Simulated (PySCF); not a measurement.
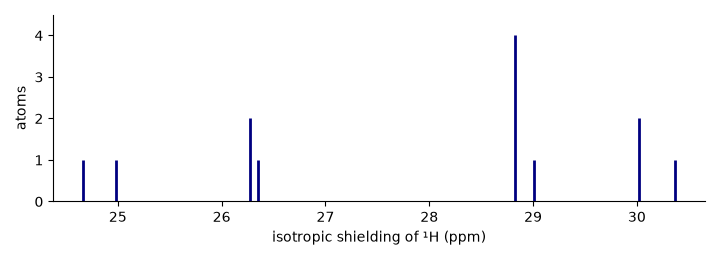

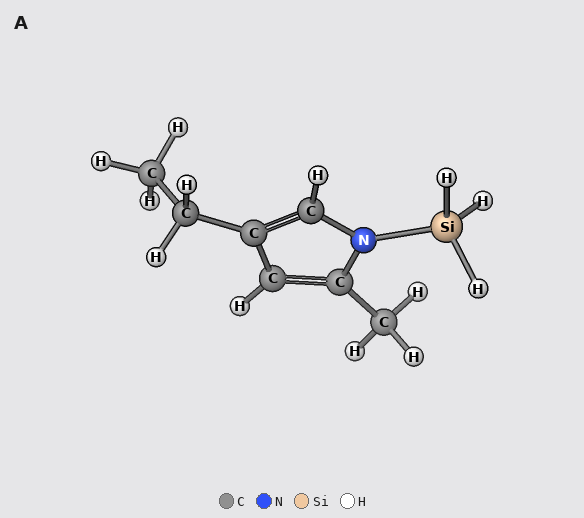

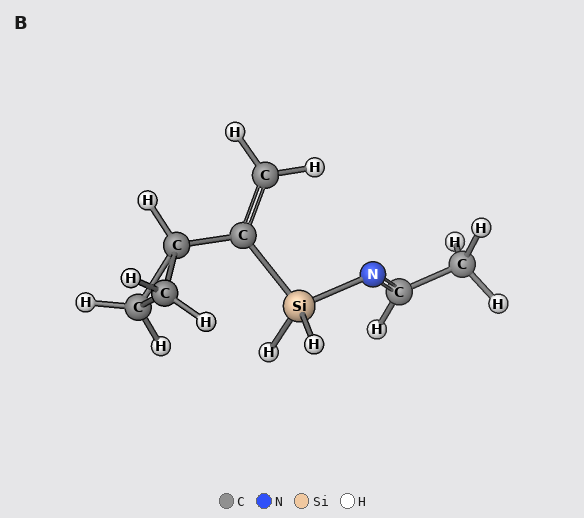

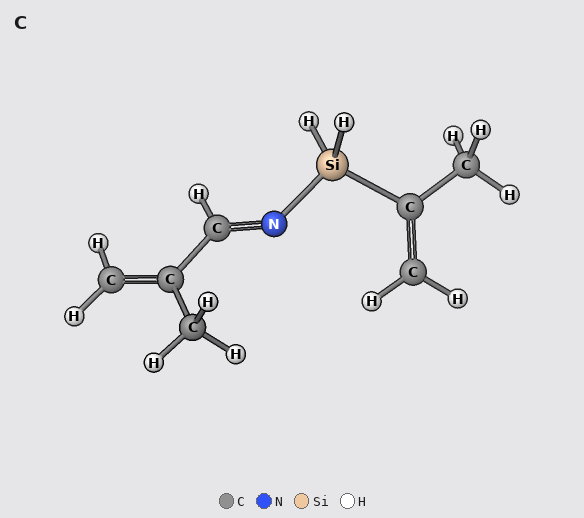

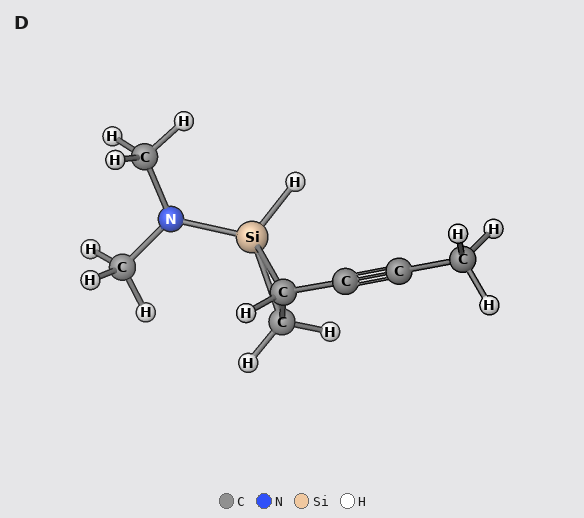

The sticks are computed shieldings of one of the molecules, for one fixed geometry (PBE0-D3(BJ)/def2-SVP) with near-equal lines merged to their mean. Low shielding means a high chemical shift. Method: GIAO PBE0/pcSseg-1 NMR shielding, non-relativistic, IEF-PCM tetrahydrofuran (PySCF 2.14.0).

Question: Match the spectrum to a structure.

Answer: A, `CCc1cc(C)n([SiH3])c1`. Its 13 H atoms give lines at 24.66, 24.99, 26.27 (2 atoms), 26.35, 28.83 (4 atoms), 29.01, 30.02 (2 atoms), 30.37 ppm.

Run times: 4 timed runs behind this (PBE0/pcSseg-1 NMR shielding; inputs of 22 atoms) took 87 to 89 s of wall time each, on one thread of Arm Neoverse N1. The hosts were shared with other jobs.
